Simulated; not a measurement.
# Ta₂CF₂: zone-centre modes as displacements

A single layer of Ta₂CF₂ with a hexagonal cell, 4.9 Å from its lowest to its highest nuclei; a = 3.166 Å in the plane. The arrows show how the atoms move in three of the vibrations at the zone centre; half a period later all arrows turn round. Modes computed with PBEsol by linear response.

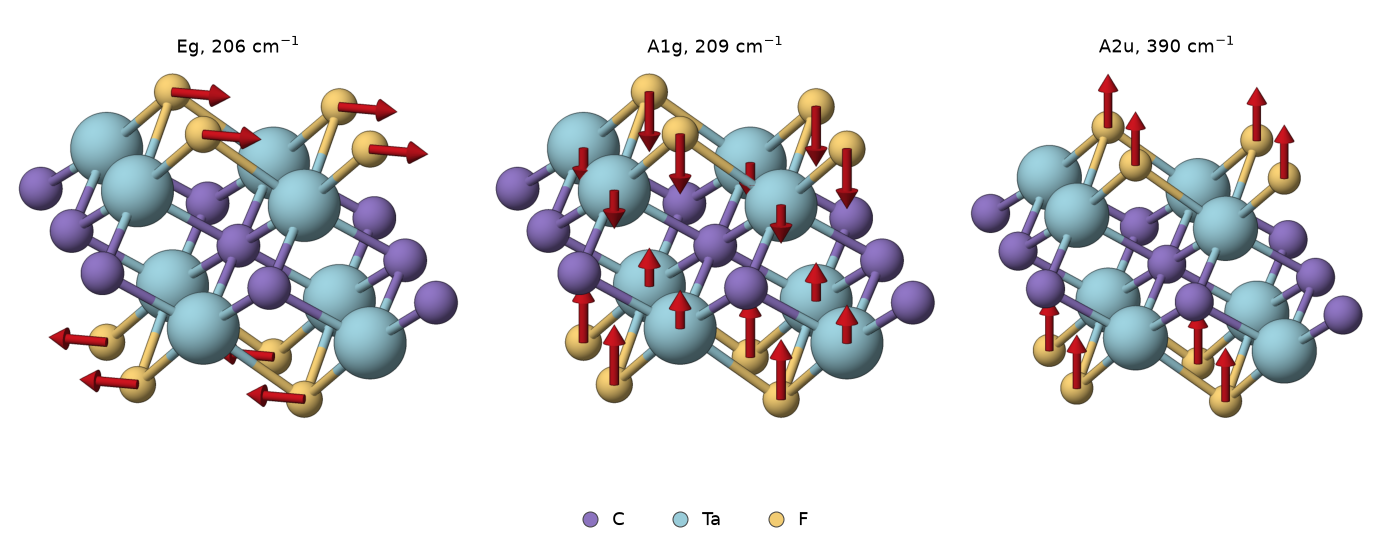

The Eg mode at 206 cm⁻¹ is twofold, so the motion can also point elsewhere; in it F has 87 % of the kinetic energy. The A1g mode at 209 cm⁻¹: the C atom stays at rest and the Ta atoms and the F atoms move. The A2u mode at 390 cm⁻¹: F has 90 % of the kinetic energy.

Away from the zone centre this structure has imaginary frequencies with PBEsol, so it isn't stable at this level.

Run time: 2.1 min on 8 threads of Arm Neoverse V2, shared host (DFPT phonons, PBEsol, Ta2CF2, 5 atoms, k-mesh 18×18×1, cutoff 420 eV).
